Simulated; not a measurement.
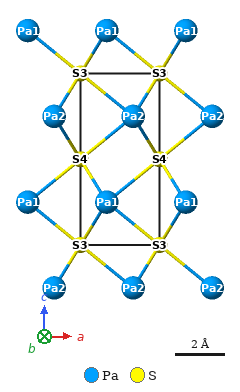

Starting structure of crystalline PaS (built on the antiNiAs type) (coarse preliminary run). A ball-and-stick model of the cell of the calculation, seen along the b axis.

Case: volume 21.336 Å^3/atom.

Computed with DFT LDA, scalar-relativistic, plane waves, PAW.

The input:
```yaml
crystal:
  lattice:
    - [3.7425254162, 0.0, 0.0]
    - [-1.8712627081, 3.2411220848, 0.0]
    - [0.0, 0.0, 7.0357545019]
  atoms:
    - { symbol: Pa, position: [0.3333333333, 0.6666666667, 0.25], spin: 0.05 }
    - { symbol: Pa, position: [0.6666666667, 0.3333333333, 0.75], spin: 0.05 }
    - { symbol: S, position: [0.0, 0.0, 0.0] }
    - { symbol: S, position: [0.0, 0.0, 0.5] }
basis:
  ecutwfc: 420
  ecutrho_ratio: 4
kpoints:
  mp_grid: { grid: [6, 6, 4] }
hamiltonian:
  xc: lda
scf:
  occupations: { method: gaussian, width: 0.05 }
output:
  forces: true
  stress: true
  eigenvalues: true
  populations: true
magnetization:
  spin_polarized: true
relax:
  f_tol: 0.04
  max_steps: 40
  cell: { stress_tol: 0.4, fix: [volume] }
```

Command:
```bash
dft run input.yaml --threads 4 --pin off --max-ram 4096MiB --backend cpu --events-out ev --progress --plain --runs-dir out
```

What does the optimiser find from here?

Answer. Over 1 accepted move (2 points after the start) the energy falls by 0.6 meV per atom. All forces vanish by symmetry, so only the cell relaxes. The pressure goes from −8.61 to −8.79 GPa. The SCF was repeated once at an unchanged geometry on a basis and grid sized afresh for the cell, which shifted the energy by less than 0.05 meV per atom at most. No atom moves by more than 0.005 Å relative to the cell. The drawn cell changes at constant volume: a = b 3.743 → 3.715 Å (−0.7 %), c 7.036 → 7.140 Å (+1.5 %). Near-neighbour distances that change, for instance: Pa1–S3 2.786 → 2.791 Å. The space group stays P6_3/mmc (No. 194). The program noted that the starting moments weren't kept.

History of the run:

| step | E − E(0), meV/atom | pressure, GPa | note |
| --- | --- | --- | --- |
| 0 | 0.00 | -8.61 |  |
| 1 | -0.61 | -8.79 |  |
| 2 | -0.62 | -8.79 | same geometry, new basis |

Final geometry:

```
CELL_PARAMETERS angstrom
3.71498 0.00000 0.00000
-1.85749 3.21726 0.00000
0.00000 0.00000 7.14049
ATOMIC_POSITIONS crystal
Pa 0.33333 0.66667 0.25000
Pa 0.66667 0.33333 0.75000
S 0.00000 0.00000 0.00000
S 0.00000 0.00000 0.50000
```

After the run, drawn alike:

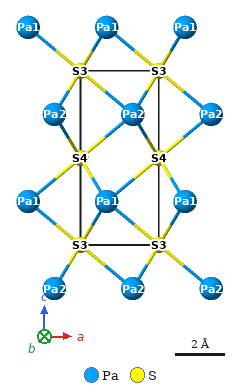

Cost: the LDA fixed-volume relaxation behind this (4 atoms in its input) needed 14 s of wall time on 4 threads (processor not recorded). The program was a development build.
